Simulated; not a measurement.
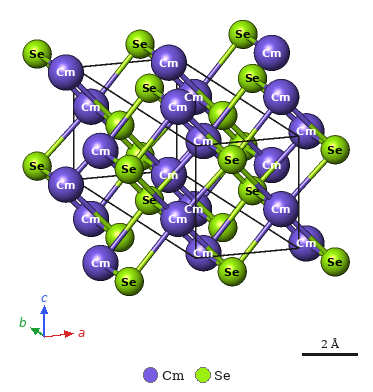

Starting structure of solid CmSe (built on the CrB type). A ball-and-stick model of the conventional cell (2 times the calculation's cell), seen slightly off an axis. Lengths and directions refer to the drawn axes.

These are results of DFT PBE, scalar-relativistic, plane waves, PAW, not measurements.

Input
```yaml
crystal:
  lattice:
    - [2.0080822184, -6.1792131581, 0.0]
    - [2.0080822184, 6.1792131581, 0.0]
    - [0.0, 0.0, 4.2146191978]
  atoms:
    - { symbol: Cm, position: [0.8579254623, 0.1420745377, 0.25], spin: 7.17 }
    - { symbol: Cm, position: [0.1420745377, 0.8579254623, 0.75], spin: 7.17 }
    - { symbol: Se, position: [0.6218865397, 0.3781134603, 0.25] }
    - { symbol: Se, position: [0.3781134603, 0.6218865397, 0.75] }
basis:
  ecutwfc: 420
  ecutrho_ratio: 4
kpoints:
  mp_grid: { grid: [10, 10, 8] }
hamiltonian:
  xc: pbe
scf:
  occupations: { method: gaussian, width: 0.05 }
  lower_state_search: "off"
output:
  forces: true
  stress: true
  eigenvalues: true
  populations: true
magnetization:
  spin_polarized: true
relax:
  f_tol: 0.01
  max_steps: 40
  cell: { stress_tol: 0.1, fix: [volume] }
checkpoint:
  read: start.run
  write: ck
  compress: false
  write_wavefunctions: false
  write_every: 100000
```

Where does the relaxation end?

After 2 accepted moves (3 points after the start) the energy has fallen by 0.3 meV per atom. The largest force component goes from 0.033 to 0.0045 eV/Å. Pressure: 0.12 GPa at the start and 0.08 GPa at the end. The SCF was repeated once at an unchanged geometry on a basis and grid sized afresh for the cell, which shifted the energy by less than 0.05 meV per atom at most. The largest moves relative to the cell, 0.010 Å, are those of Cm1 and Cm2. Cm2 goes along +b. By element the largest moves are Cm 0.010 Å, Se 0.004 Å. The drawn cell changes at constant volume: a 4.016 → 4.038 Å (+0.5 %), b 12.358 → 12.351 Å (−0.1 %), c 4.215 → 4.195 Å (−0.5 %). Among the contacts that change: Cm1–Se3 2.917 → 2.921 Å. The space group stays Cmcm (No. 63). The run may lie on a higher electronic state than the lowest, so the end point isn't shown to be the ground-state structure. The run took of the order of 14 core-minutes on a shared host.

Final geometry:

```xyz
4
Lattice="2.0190 -6.1753 0.0000 2.0190 6.1753 0.0000 0.0000 0.0000 4.1945" Properties=species:S:1:pos:R:3 pbc="T T T"
Cm    2.0190   -4.4309    1.0486
Cm    2.0190    4.4309    3.1459
Se    2.0190   -1.5096    1.0486
Se    2.0190    1.5096    3.1459
```
